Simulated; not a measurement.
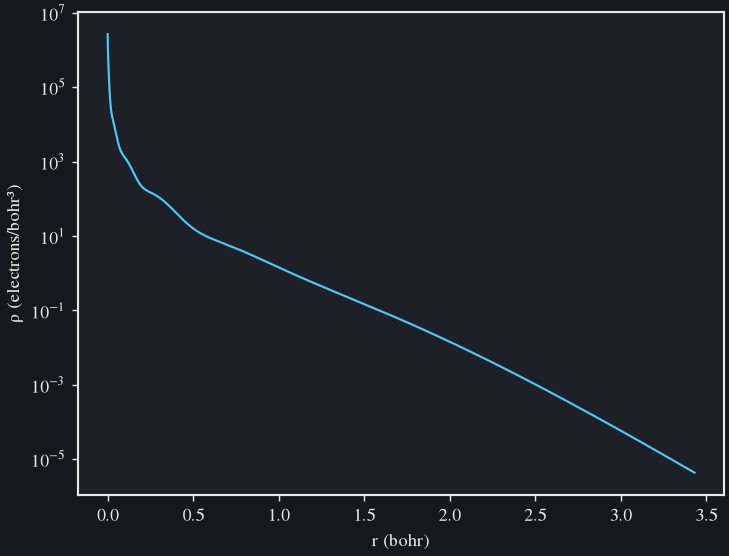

System: the U¹²⁺ ion, configuration [Xe] 4f14 5d9 6s2 6p1 (5d3/2: 3, 5d5/2: 6, 6p1/2: 1). All numbers are computed, not measured: Dirac Kohn-Sham, PBE, spin-unpolarised, spherical densities, finite nucleus (the in-house radial solver).

The plot shows the electron density ρ(r) on a logarithmic scale.

### What does the plot show?

The density falls from 2.7×10⁶ electrons/bohr³ at the inner end (r = 0.00055 bohr) to 0.001 at r = 2.50 bohr, a common measure of the size of an atom or ion. The steps in the slope mark the shells; the radial density has its minima at 0.018, 0.074 and 0.21 bohr.

Run time: the run behind this took 0.19 s on one thread (processor not recorded).
